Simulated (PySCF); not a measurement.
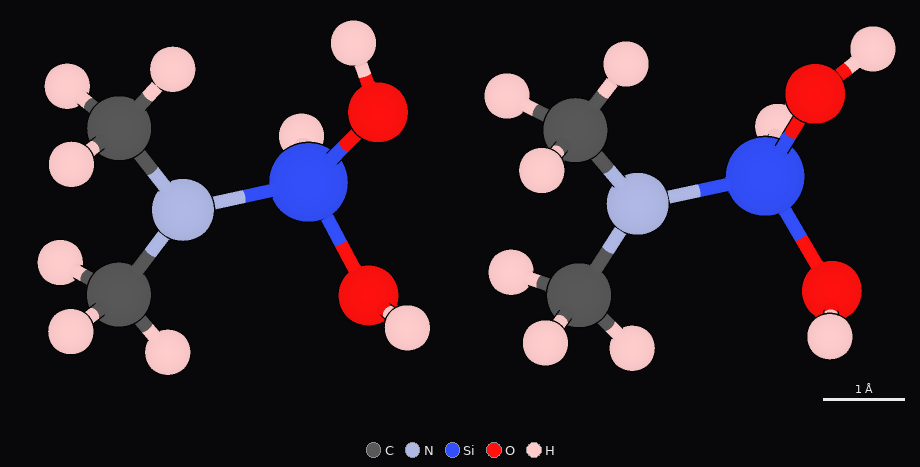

Two geometries of C$_{2}$H$_{9}$NO$_{2}$Si, drawn at one scale. One is the start of a relaxation, the other its converged end. A ball-and-stick model, seen at a tilt.

These are results of PBE0-D3(BJ)/def2-SVP geometry optimisation, gas phase (PySCF 2.14.0, density-fitted response routines), not measurements. 

Question: Which of the two is the end point?

Answer: The right one is the relaxed one. The start comes from GFN2-xTB. Its atoms were then displaced at random by about 0.01 Å. The largest move after the best rigid fit is that of an H atom, 0.84 Å. Largest moves by element: H 0.84 Å, O 0.41 Å, N 0.15 Å, Si 0.10 Å, C 0.07 Å. Among the contacts that change: O–Si 1.595 → 1.663 Å, O–Si 1.615 → 1.661 Å, C–H 1.056 → 1.100 Å, N–Si 1.756 → 1.718 Å. Among the angles between lasting bonds that change: O–Si–O 108.7° → 114.4°, Si–O–H 120.3° → 115.1°, N–Si–O 109.5° → 104.4°. Among other motions, groups turn about O–Si by about 95°, O–Si by about 30°. The energy falls by 0.360 eV in 17 geometry steps. Cost: 3.8 min on 1 thread of AMD EPYC, on a shared host.
